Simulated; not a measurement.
# BClH2: the cost of one run

Method: PBE0-D4/def2-TZVP structures, single points in def2-TZVPP, no counterpoise correction; program: unnamed code, Gaussian basis.

Levels: SPW92, PBE-D4, BLYP-D4, r2SCAN-D4, B97M-V, PBE0-D4, B3LYP-D4, r2SCAN0-D4, BHLYP-D4, CAM-B3LYP-D4, wB97X-V, wB97M-V, B2PLYP, PBE-QIDH, RPA on PBE, Hartree-Fock, MP2, CCSD, CCSD(T).

Cores are frozen in the correlated methods. B3LYP uses VWN-RPA correlation. B2PLYP carries no dispersion term here.

### 1 Where the work starts

The complex: 9 atoms, charge 0, spin multiplicity 1.

Atoms are counted from 1 here; the program's logs count them from 0.

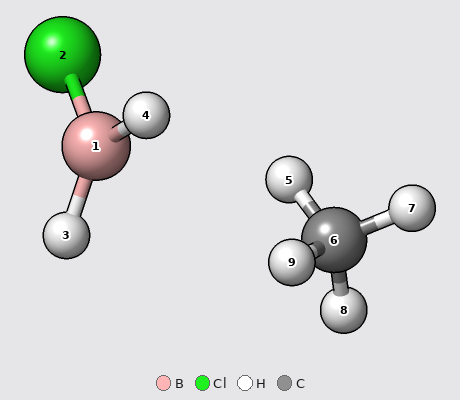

The starting geometry (boron pink, chlorine green, hydrogen white, carbon grey); atoms are numbered from 1 in the order of the file.

Geometry (Å):

```csv
atom,x (Å),y (Å),z (Å)
B1,-0.7146,0.1476,-1.7344
Cl2,0.5483,1.0657,-2.4908
H3,-0.6443,-1.0397,-1.7721
H4,-1.6106,0.7412,-1.2237
H5,1.0387,0.3562,0.6747
C6,0.4842,-0.1826,1.4431
H7,0.2680,0.4919,2.2708
H8,1.0833,-1.0200,1.7992
H9,-0.4531,-0.5603,1.0334
```

Its parts: BH2Cl holds atoms 1, 2, 3, 4; CH4 holds atoms 5, 6, 7, 8, 9. Each part counts its atoms afresh in its own runs.

### 2 Relaxing BH2Cl alone

The input, relax-a/in.yaml:

```yaml
crystal:
  periodic: [false, false, false]
  atoms:
    - {symbol: B, position_ang: [-0.714606, 0.147583, -1.734424]}
    - {symbol: Cl, position_ang: [0.548339, 1.065728, -2.490816]}
    - {symbol: H, position_ang: [-0.644349, -1.039748, -1.772143]}
    - {symbol: H, position_ang: [-1.610629, 0.741249, -1.223716]}
basis:
  gaussian: {orbitals: def2-TZVP}
hamiltonian: {xc: pbe0, dispersion: d4}
relax: {f_tol: 0.005, max_steps: 200}
```

Started as:

```
$ dft run in.yaml --threads 2 --pin off --events-out ev --progress --plain --max-ram 4352MiB
```

**Question.** How long does this run take on 2 threads of Arm Neoverse V1, shared host?

About 3.3 s.
